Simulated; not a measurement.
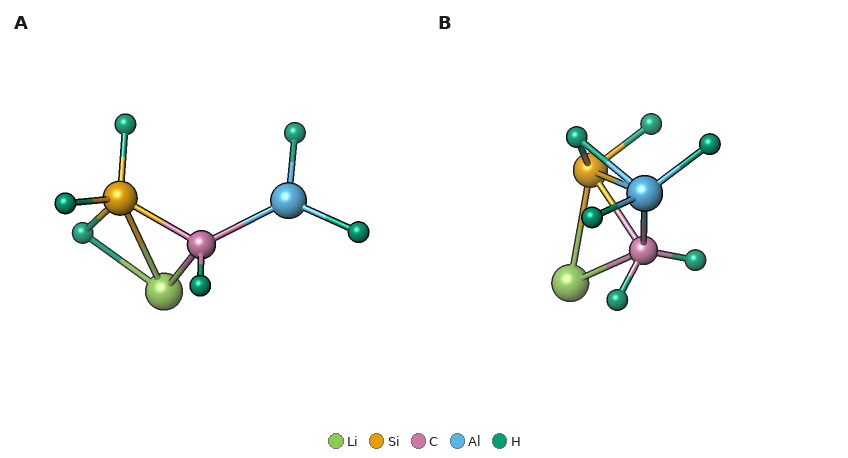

2 stationary structures of one formula. Geometries: PBE0-D4/def2-TZVP. Electronic energies: RHF-CCSD(T) (frozen core)/def2-TZVPP, without zero-point energy. No frequency run is at hand to confirm each as a minimum. Each is one conformer, not always the lowest.

Question: Which structure is the most stable?

Answer: A is lowest; B lies 0.188 eV above it.

Give E(B) − E(A) in eV at these levels too: B3LYP-D4/def2-TZVPP; r2SCAN-D4/def2-TZVPP; PBE-D4/def2-TZVPP; RHF-CCSD(T) (frozen core)/def2-TZVPP; PBE0-D4/def2-TZVP; PBE0-D4/def2-TZVPP; ωB97M-V/def2-TZVPP.

| level | E(B) − E(A) (eV) |
| --- | --- |
| B3LYP-D4/def2-TZVPP | +0.237 |
| r2SCAN-D4/def2-TZVPP | +0.139 |
| PBE-D4/def2-TZVPP | +0.040 |
| RHF-CCSD(T) (frozen core)/def2-TZVPP | +0.188 |
| PBE0-D4/def2-TZVP | +0.082 |
| PBE0-D4/def2-TZVPP | +0.079 |
| ωB97M-V/def2-TZVPP | +0.163 |

Cost: 14 timed runs behind this (inputs of 10 atoms) took 2.6 to 61 s of wall time each (median 6 s), on 2 threads of Arm Neoverse V2. The hosts were shared, and the program was a development build.
